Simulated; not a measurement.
**Mo(100) with 4 thermally displaced layers, 2x2: scattering by thermal displacements**

Wanted: the phonon-limited resistivity of Mo at 180 K by the Landauer route.

Calculated with an electronic-structure code; plane-wave DFT, PBE, PAW files; ballistic transport by layer matching (Landauer), zero bias; PAW set soft_1.

**1. The structure**

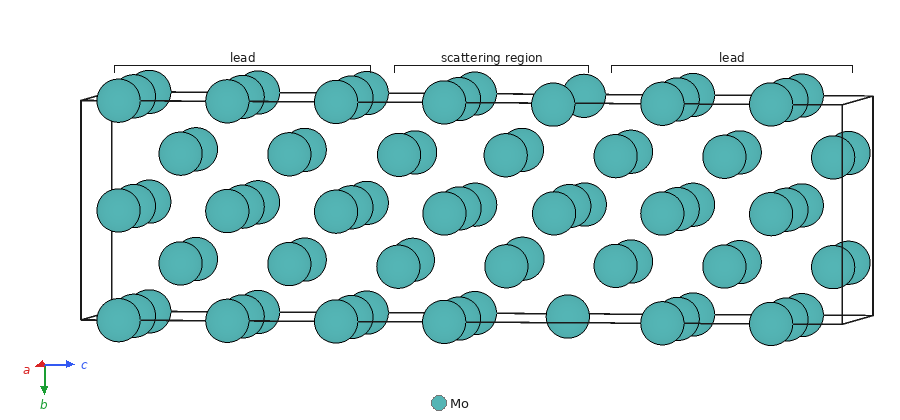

The cell as given, from the side, with the c axis across the page (molybdenum teal). Some periodic images of atoms are drawn too.

The cell holds 56 atoms: 56 Mo. Cell: a = 6.294 Å, b = 6.294 Å, c = 22.029 Å, α = 90.0°, β = 90.0°, γ = 90.0°. It derives from Mo. Regions: lead, 40 atoms (40 Mo); scattering region, 16 atoms (16 Mo). The structure is stacked along c, and the current runs across the ab planes.

**2. With 4 displaced layers**

Each atom of 4 layers is moved at random, by amounts drawn from a normal law 0.0396 Å wide in each direction from the Debye model (450 K) at 180 K. The layers about the cell's end stay perfect and serve as the lead. Disorder leaves little or no symmetry, which makes such runs dear. Energies from -0.05 to 0.05 eV in steps of 0.05 eV are too few for the program's thermal sum, so it prints no conductance; for a metal the transmission near the Fermi level serves, at a fraction of the cost.

input.yaml reads:

```yaml
crystal:
  lattice:
    - [6.294, 0.0, 0.0]
    - [0.0, 6.294, 0.0]
    - [0.0, 0.0, 22.029]
  atoms:
    - { symbol: Mo, position: [0.0, 0.0, 0.0357142857] }
    - { symbol: Mo, position: [0.0, 0.5, 0.0357142857] }
    - { symbol: Mo, position: [0.5, 0.0, 0.0357142857] }
    - { symbol: Mo, position: [0.5, 0.5, 0.0357142857] }
    - { symbol: Mo, position: [0.25, 0.25, 0.1071428571] }
    - { symbol: Mo, position: [0.25, 0.75, 0.1071428571] }
    - { symbol: Mo, position: [0.75, 0.25, 0.1071428571] }
    - { symbol: Mo, position: [0.75, 0.75, 0.1071428571] }
    - { symbol: Mo, position: [0.0, 0.0, 0.1785714286] }
    - { symbol: Mo, position: [0.0, 0.5, 0.1785714286] }
    - { symbol: Mo, position: [0.5, 0.0, 0.1785714286] }
    - { symbol: Mo, position: [0.5, 0.5, 0.1785714286] }
    - { symbol: Mo, position: [0.25, 0.25, 0.25] }
    - { symbol: Mo, position: [0.25, 0.75, 0.25] }
    - { symbol: Mo, position: [0.75, 0.25, 0.25] }
    - { symbol: Mo, position: [0.75, 0.75, 0.25] }
    - { symbol: Mo, position: [0.0, 0.0, 0.3214285714] }
    - { symbol: Mo, position: [0.0, 0.5, 0.3214285714] }
    - { symbol: Mo, position: [0.5, 0.0, 0.3214285714] }
    - { symbol: Mo, position: [0.5, 0.5, 0.3214285714] }
    - { symbol: Mo, position: [0.2502151872, 0.2585573733, 0.3950593154] }
    - { symbol: Mo, position: [0.2467884567, 0.7481247722, 0.3919088527] }
    - { symbol: Mo, position: [0.7535854899, 0.2496471666, 0.3942001188] }
    - { symbol: Mo, position: [0.7383741302, 0.7598588468, 0.3926837481] }
    - { symbol: Mo, position: [0.0042818628, 0.9991405396, 0.4636040567] }
    - { symbol: Mo, position: [0.0029145164, 0.5051889559, 0.4639215451] }
    - { symbol: Mo, position: [0.4990384624, 0.0043153444, 0.4627207537] }
    - { symbol: Mo, position: [0.4904694478, 0.5024857609, 0.463079969] }
    - { symbol: Mo, position: [0.2379146159, 0.2448768717, 0.5348734979] }
    - { symbol: Mo, position: [0.2424907538, 0.7406073957, 0.5357801642] }
    - { symbol: Mo, position: [0.7556467076, 0.2485328172, 0.5343772247] }
    - { symbol: Mo, position: [0.7524229025, 0.7545138192, 0.5351748363] }
    - { symbol: Mo, position: [0.0034277876, 0.0065631851, 0.6067707285] }
    - { symbol: Mo, position: [0.9948802583, 0.5021878885, 0.6075879695] }
    - { symbol: Mo, position: [0.5069152183, 0.9919156778, 0.6059532101] }
    - { symbol: Mo, position: [0.4947251182, 0.4890872299, 0.6073701993] }
    - { symbol: Mo, position: [0.25, 0.25, 0.6785714286] }
    - { symbol: Mo, position: [0.25, 0.75, 0.6785714286] }
    - { symbol: Mo, position: [0.75, 0.25, 0.6785714286] }
    - { symbol: Mo, position: [0.75, 0.75, 0.6785714286] }
    - { symbol: Mo, position: [0.0, 0.0, 0.75] }
    - { symbol: Mo, position: [0.0, 0.5, 0.75] }
    - { symbol: Mo, position: [0.5, 0.0, 0.75] }
    - { symbol: Mo, position: [0.5, 0.5, 0.75] }
    - { symbol: Mo, position: [0.25, 0.25, 0.8214285714] }
    - { symbol: Mo, position: [0.25, 0.75, 0.8214285714] }
    - { symbol: Mo, position: [0.75, 0.25, 0.8214285714] }
    - { symbol: Mo, position: [0.75, 0.75, 0.8214285714] }
    - { symbol: Mo, position: [0.0, 0.0, 0.8928571429] }
    - { symbol: Mo, position: [0.0, 0.5, 0.8928571429] }
    - { symbol: Mo, position: [0.5, 0.0, 0.8928571429] }
    - { symbol: Mo, position: [0.5, 0.5, 0.8928571429] }
    - { symbol: Mo, position: [0.25, 0.25, 0.9642857143] }
    - { symbol: Mo, position: [0.25, 0.75, 0.9642857143] }
    - { symbol: Mo, position: [0.75, 0.25, 0.9642857143] }
    - { symbol: Mo, position: [0.75, 0.75, 0.9642857143] }
kpoints:
  mp_grid: { grid: [4, 4, 1] }
hamiltonian:
  xc: pbe
  pseudopotentials: { kind: paw, paw: { folder: soft_1 } }
scf:
  occupations: { method: fermi_dirac, width: 0.1 }
output:
  transmission: { leads: [[0, 4]], kmesh: [8, 8], e_range: [-0.05, 0.05], de: 0.05 }
  write_potential: true
  write_density: true
  volumetric_format: npy
```

Launch:

```
dft run input.yaml --threads 4 --pin off --max-ram 15360MiB --backend cpu --events-out ev --progress --plain --runs-dir out
```

Numbers of over 12 decimals in the logs are rounded to 6 here.

The log of the run:

```text
Engine: dft, aarch64-unknown-linux-gnu
Pseudopotentials: kind: paw
Pseudopotential: Mo, paw, valence charge 14, recommended cutoff 420 eV (normal), soft_1/Mo.paw
Functional definition: PBE
  parameter kappa = 0.804
  parameter beta = 0.066725
  exchange = pbe_x(kappa = kappa, mu = beta*pi^2/3)
  correlation = pbe_c(beta = beta)
Crystal: 56 atoms, lattice volume = 872.666 Å³
Basis set: ecut = 420 eV, 17109 PW (Γ)
Bands: 471, of which v1, the nominal top of the filled ones, is band 392 counted from 1 (391 counted from 0)
Symmetry: 1 space group operations
Space group: P1 (ITA 1), of the structure as read, at distance tolerance 9.6e-5 Å
k-points: 10 of 16 (time reversal used)
Non-local potential: Mo, projectors of the file, l = 0: 3, l = 1: 2, l = 2: 2, l = 3: 1
PAW form: soft (Blöchl's): semilocal exchange-correlation on the pseudo side does not see the compensation charge
PAW one-centre angular grid: Mo, 590 points (default); XC on 64 Gauss nodes
Initial density: superposition of atomic densities (chi_scale 0.1, normalization cell)
Initial wavefunctions: pseudopotential atomic-orbital guess
Functional: x = pbe(κ = 0.804, μ = 0.219515), c = pbe(β = 0.066725)
SCF iter   1: F=—  HF=-277573.461538 eV  |F-HF|=—  |Δ(HF+E_count)|=         —  Δρ=1.06e-1  dr2=9.89e1  ethr=3.10e-3  ⟨swp⟩=4.2  Hψ=16889  notcnv=0
preconditioner: auto → Kerker (q_TF=auto, 2.680 Å⁻¹)  [metal: Δε(μ)=0.012 eV  Ē_g=4.670 eV  σ=0.100 eV  W_gap=0.03  n_scr=286 (ndim 8)  ℏωp=23.0 eV  f_vac=0.000  D(μ)=37.04/eV (n_scr^D=302)]
SCF iter   2: F=—  HF=-277547.946695 eV  |F-HF|=—  |Δ(HF+E_count)|=    2.55e1  Δρ=5.92e-2  dr2=2.87e1  ethr=3.10e-3  ⟨swp⟩=2.0  Hψ=9329  notcnv=0
SCF iter   3: F=—  HF=-277538.936911 eV  |F-HF|=—  |Δ(HF+E_count)|=    9.01e0  Δρ=8.00e-3  dr2=2.21e-1  ethr=3.10e-3  ⟨swp⟩=2.2  Hψ=8630  notcnv=0
SCF iter   4: F=—  HF=-277538.993662 eV  |F-HF|=—  |Δ(HF+E_count)|=   5.68e-2  Δρ=9.11e-4  dr2=5.98e-3  ethr=2.82e-5  ⟨swp⟩=2.9  Hψ=8802  notcnv=0
SCF iter   5: F=—  HF=-277538.994000 eV  |F-HF|=—  |Δ(HF+E_count)|=   3.38e-4  Δρ=1.56e-4  dr2=8.09e-5  ethr=7.63e-7  ⟨swp⟩=2.0  Hψ=7982  notcnv=0
SCF iter   6: F=—  HF=-277538.993079 eV  |F-HF|=—  |Δ(HF+E_count)|=   9.20e-4  Δρ=2.63e-5  dr2=3.43e-6  ethr=1.03e-8  ⟨swp⟩=2.0  Hψ=8780  notcnv=0
SCF iter   7: F=—  HF=-277538.993080 eV  |F-HF|=—  |Δ(HF+E_count)|=   2.13e-7  Δρ=4.01e-6  dr2=1.35e-7  ethr=4.38e-10  ⟨swp⟩=3.0  Hψ=9175  notcnv=0
SCF iter   8: F=-277538.993080 eV  HF=-277538.993080 eV  |F-HF|=7.68e-9  |Δ(HF+E_count)|=   2.74e-9  Δρ=8.27e-7  dr2=1.10e-8  ethr=1.28e-11  ⟨swp⟩=6.5  Hψ=10654  notcnv=0
SCF 1 converged in 8 iterations: F = -277538.993080 eV  dr2 = 1.10e-8
  greatest PAW one-centre occupation: 0.999 electrons in one spin orbital (limit 2), on the Mo atom at site 24 (counted from 0), in its partial waves of l = 0
transmission: 144 of 1428 steps passed
transmission: 288 of 1428 steps passed
[...]
transmission: 1428 of 1428 steps passed
SCF converged after 8 iterations
Free energy (F): -277538.993080 eV
Harris-Foulkes:  -277538.993080 eV  (|F-HF|=7.68e-9)
Internal energy: -277537.561554 eV  (E = F + TS)
E sigma→0 (E₀):  -277538.277317 eV
Entropy (-TS):   -1.431525 eV (-25.563 meV/atom)
Fermi energy:    21.185565 eV
--- Per-component energies (eV) ---
  E_band       = -3032.182085
  E_kinetic    = 23664.967588
  E_local      = -43049.802030  (includes V_loc(G=0)·N_el)
  E_nonlocal   = 8293.199333
  E_hartree    = 14664.244775
  E_xc         = -9881.786066
  E_vxc        = -12321.227068  (∫ρ·V_xc dr)
  E_paw        = -179862.127000  (= ΣΔE_a)
  E_vpaw       = -8947.807419  (= ΣTr[D̂ρ^β])
  E_aug_tail   = 0.002639  (compensation charges beyond the density's cutoff)
  E_ewald      = -91366.260793
  E_smearing   = -1.431525  (= −TS)
  E_closure    = -0.000000  (closes the sum)
  Σ components = -277538.993080   (vs F -277538.993080, Δ=0.00e0)
--- Band table (eV; the first three rows and the last of 10) ---
  k-point 0: bands = [... 388 lower, 21.1349, 21.1666, 21.1752, 21.1795, 21.1837, 21.1924, 21.2082, 21.2453, ... 75 higher]
  k-point 1: bands = [... 388 lower, 21.1741, 21.1832, 21.1907, 21.2629, 21.2713, 21.2855, 21.2984, 21.3102, ... 75 higher]
  k-point 2: bands = [... 388 lower, 21.2067, 21.2145, 21.2618, 21.2859, 21.3000, 21.3063, 21.3480, 21.3547, ... 75 higher]
  k-point 9: bands = [... 388 lower, 20.3383, 20.3598, 20.4035, 20.4271, 21.4389, 21.4521, 21.4744, 21.4862, ... 75 higher]
--- Transmission ---
  basis      : 349 plane waves across, 42 finite elements along
  points     : 34, standing for a mesh of 8 x 8
  energies   : 3 from -0.050000 to 0.050000 eV about the Fermi level, 0.050000 eV apart; the leads are filled to 0.000000 eV, and channels, transmission and decay are at 0.000000 eV
  crystal 0  : Mo4, at the sites [0, 4], period 1.5735 Å, over 15.73 Å; its Hamiltonian steps by up to 1.1 meV
    offset         : up to 0.0000 Å between an atom of the period and one for which it stands
    channels       : 6.781250e0 a spin
    conductance    : none, the energies end too early or step too widely for 300 K: set another output.transmission.e_range or a lower de, or, where they end at an eighth of basis.ecutwfc, a higher one
    slowest decay  : 0.0511 /Å at (0.3750, 0.5000)
  junction   : crystal 0 to crystal 0, 0.70 to 21.15 Å
    transmission   : 6.497997e0 a spin
    conductance    : none, the energies end too early or step too widely for 300 K: set another output.transmission.e_range or a lower de, or, where they end at an eighth of basis.ecutwfc, a higher one
```

Run time: 12 min. Hardware: 4 threads of Arm Neoverse V1, shared host; peak memory 7.7 GiB.

Reading the cycles: dr2 is the Hartree energy of the density residual (eV), the measure of convergence; HF is the Harris–Foulkes estimate of the energy, which meets the free energy F at convergence.

This step gave:

- free energy: -277538.9931 eV
- energy at zero smearing: -277538.2773 eV
- Fermi energy: 21.19 eV
- cell area: 39.61 Å²
- transmission per spin nearest the Fermi level: 6.498
- open channels per spin nearest the Fermi level: 6.781
- step of the lead's potential: 1.1 meV

Per spin. The transmission, zone mean by energy, zero at the Fermi level:

| energy (eV) | transmission, zone mean |
| --- | --- |
| -0.0500 | 6.31 |
| 0.0000 | 6.50 |
| 0.0500 | 6.58 |

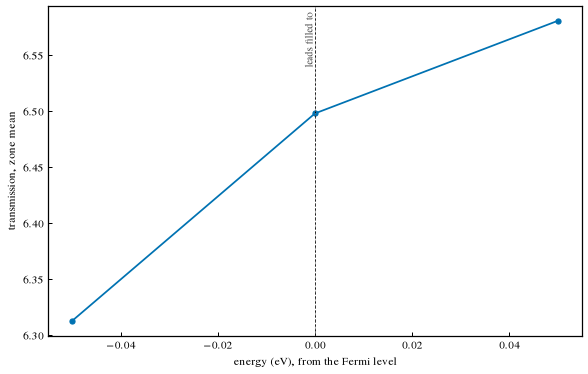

Transmission, zone mean against energy.

Per spin. The open channels, zone mean, lead by energy, zero at the Fermi level:

| energy (eV) | open channels, zone mean, lead |
| --- | --- |
| -0.0500 | 6.59 |
| 0.0000 | 6.78 |
| 0.0500 | 6.84 |

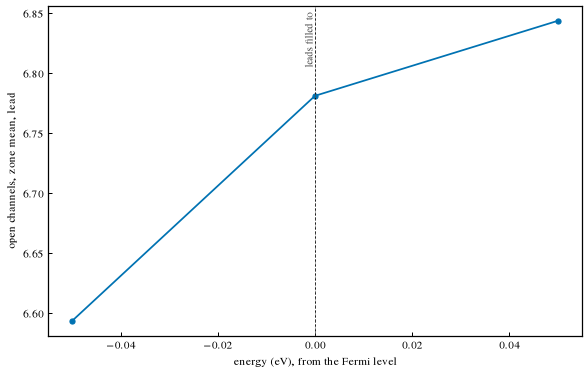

Open channels, zone mean, lead against energy.

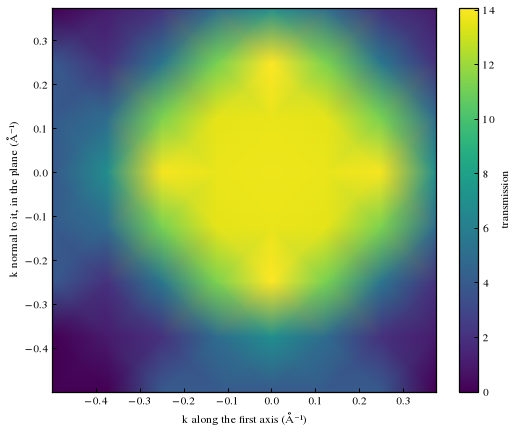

Transmission over k1 and k2. At 0.0000 eV from the Fermi level.

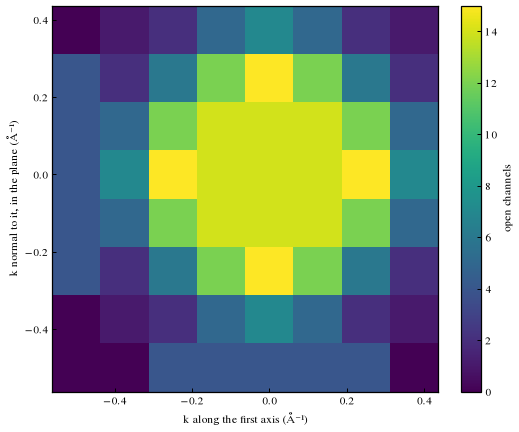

Open channels over k1 and k2. At 0.0000 eV from the Fermi level.

Over the solved energies the transmission per spin lies between 6.31 and 6.58, out of 6.74 channels of the lead on average (up to 6.84).

[end of part 1 of 3]

[Logs are printed without paths, hosts, clocks, repeated set-up lines and the standing remarks that a program may print on its own settings, such as how far it seeks lower states.]

[Hosts, paths, dates, database ids (printed as entryN), source tags and the programs' standing remarks are cut or masked in the printed files.]
